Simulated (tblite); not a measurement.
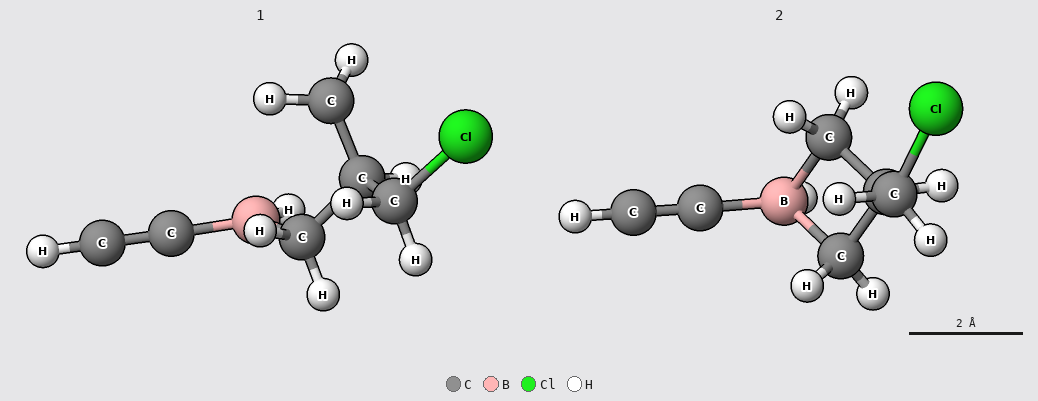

Two geometries of C₆H₉BCl (multiplicity 2), drawn at one scale. One is the start of a relaxation, the other its converged end. The picture is a ball-and-stick view, seen from a free direction.

Method: GFN2-xTB geometry optimisation, gas phase (tblite). 

Q: Which of the two is the end point?

A: Structure 2 is the relaxed one. The largest move after the best rigid fit is that of an H atom, 1.17 Å. By element the largest moves are H 1.17 Å, Cl 1.05 Å, C 1.02 Å, B 0.38 Å. Near-neighbour distances that change, for instance: B–C 3.068 → 1.721 Å, C–C 2.513 → 2.117 Å, B–C 1.597 → 1.703 Å, C–H 1.112 → 1.084 Å. New bonds form, among them: B–C (3.07 → 1.72 Å). Among the angles between lasting bonds that change: C–C–C 113.0° → 88.4°, B–C–C 112.6° → 96.7°, C–C–C 104.4° → 115.5°. Groups turn about C–C by about 50°. The energy falls by 101.2 kJ/mol in 158 geometry steps.

Timing: the GFN2-xTB geometry optimisation behind this (17 atoms in its input) needed 1.1 s (wall time) on one thread of Arm Neoverse V2, with a peak memory of 0.18 GiB. The host was shared with other jobs, which can slow a run.
